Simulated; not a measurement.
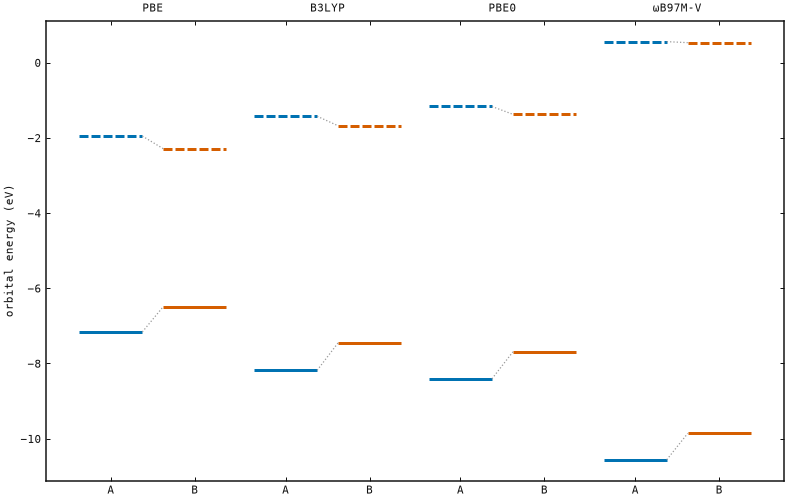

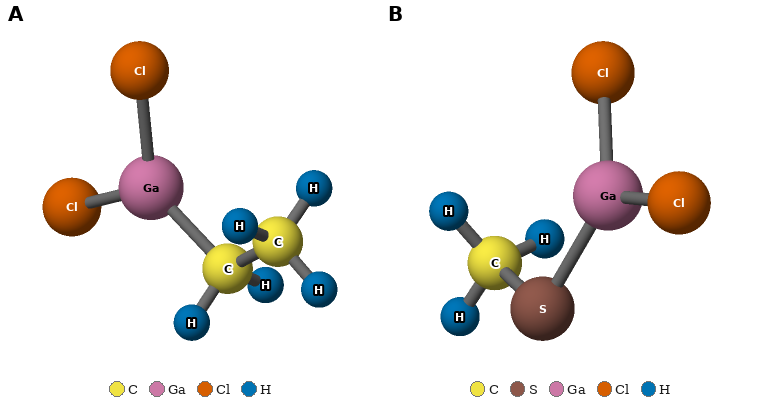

One change: A, C₂H₅Cl₂Ga (SMILES C[CH2][Ga]([Cl])[Cl]), becomes B, CH₃Cl₂GaS (SMILES C[S][Ga]([Cl])[Cl]). C₂H₅ on Ga is replaced by CH₃S (bound through S). HOMO (solid) and LUMO (dashed) computed in def2-TZVPP at PBE0-D4/def2-TZVP geometries, both minima by their frequencies, gas phase. Empty levels above zero depend strongly on the basis.

Q: What does the change do to HOMO and LUMO?

A: PBE: the HOMO rises by 0.68 eV, the LUMO falls by 0.34 eV, and the separation goes from 5.21 to 4.20 eV. B3LYP: the HOMO rises by 0.73 eV, the LUMO falls by 0.25 eV, and the separation goes from 6.76 to 5.77 eV. PBE0: the HOMO rises by 0.72 eV, the LUMO falls by 0.21 eV, and the separation goes from 7.24 to 6.31 eV. ωB97M-V: the HOMO rises by 0.70 eV, the LUMO falls by 0.03 eV, and the separation goes from 11.12 to 10.39 eV.

Q: Do the functionals agree on the effect?

A: They agree on the direction for both levels; the HOMO shift lies between 0.68 and 0.73 eV and the LUMO shift between −0.34 and −0.03 eV, while the separations themselves differ by up to 6.2 eV between functionals.

Caveats: one conformer of each flexible molecule.
